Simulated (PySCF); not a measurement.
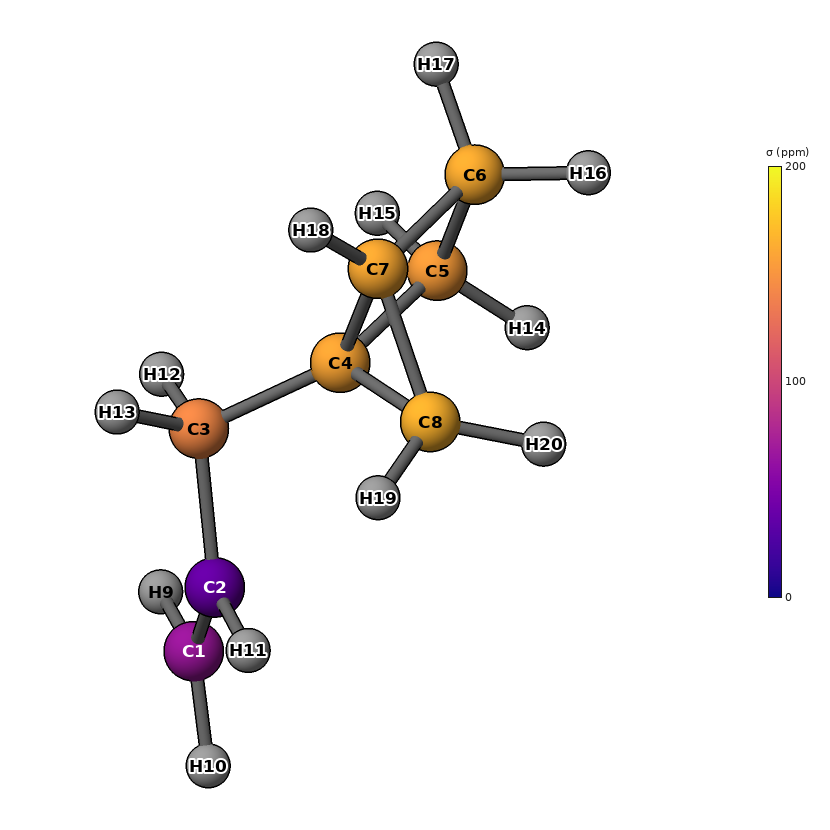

Atoms are coloured by their isotropic NMR shieldings (C only, the others grey). Geometry: an image of a reaction path computed with GFN2-xTB, not a minimum. Method: GIAO PBE0/pcSseg-1 NMR shielding, non-relativistic, gas phase (PySCF 2.14.0).

### Which C atom is the most shielded (lowest chemical shift)?

C8 (166.7 ppm).

### Which C atom is the least shielded (highest chemical shift)?

C2 (39.5 ppm).

### How wide is the range of C shifts?

127.2 ppm.

Give the isotropic NMR shieldings of the C atoms atom by atom.

| atom | σ (ppm) |
| --- | --- |
| C1 | 67.5 |
| C2 | 39.5 |
| C3 | 143.4 |
| C4 | 160.0 |
| C5 | 155.4 |
| C6 | 163.5 |
| C7 | 162.2 |
| C8 | 166.7 |

The PBE0/pcSseg-1 NMR shielding run behind this (20 atoms in its input) needed 41 s of wall time on one thread of Intel Xeon Platinum 8259CL, with a peak memory of 0.92 GiB. The host was shared with other jobs, which can slow a run.
